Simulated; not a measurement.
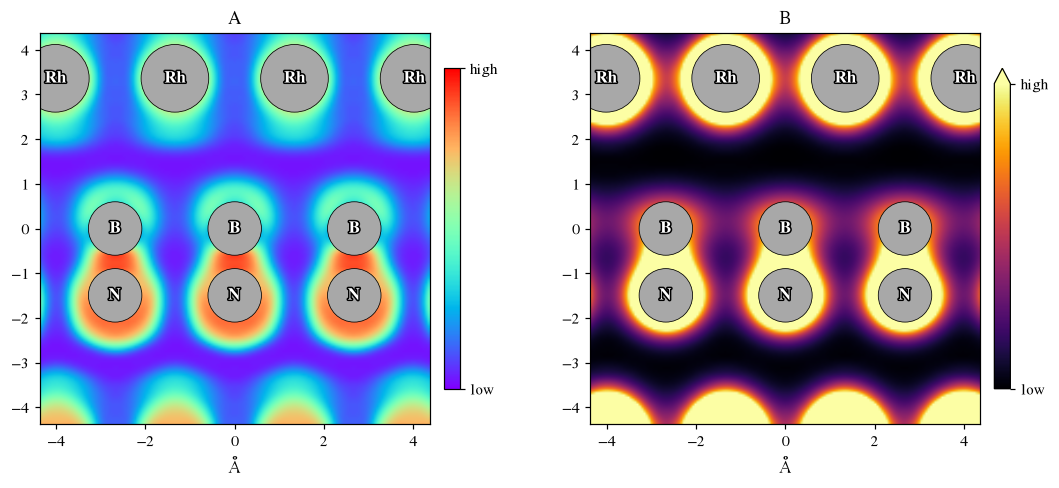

B2RhN3: 2 fields on the (100) plane of the conventional cell, with unlabelled colour scales. Grey discs cover the atomic cores.

Space group P-4m2; a cell that goes back to a database of computed crystals (as listed there, or changed since), not necessarily the ambient phase; started from the Hf2CuSb3-115 prototype, which need not be the ambient phase; computed without spin polarisation.

Level of theory: DFT, r2SCAN+rVV10, plane waves, PAW.

Q: The panels show electron localisation function and valence pseudo-density in some order. Assign them.

A: Panel A: electron localisation function. Panel B: valence pseudo-density. From the grid: B–N (1.50 Å): ρ at the midpoint is about 1.7 e/Å³; the ELF peaks at about 0.95 between the atoms, as expected for a polar covalent bond.

The r2SCAN+rVV10 relaxation behind this (6 atoms in its input) took 51 s of wall time on 2 threads of Arm Neoverse V2, with a peak memory of 0.54 GiB. The host was shared, and the program was a development build.
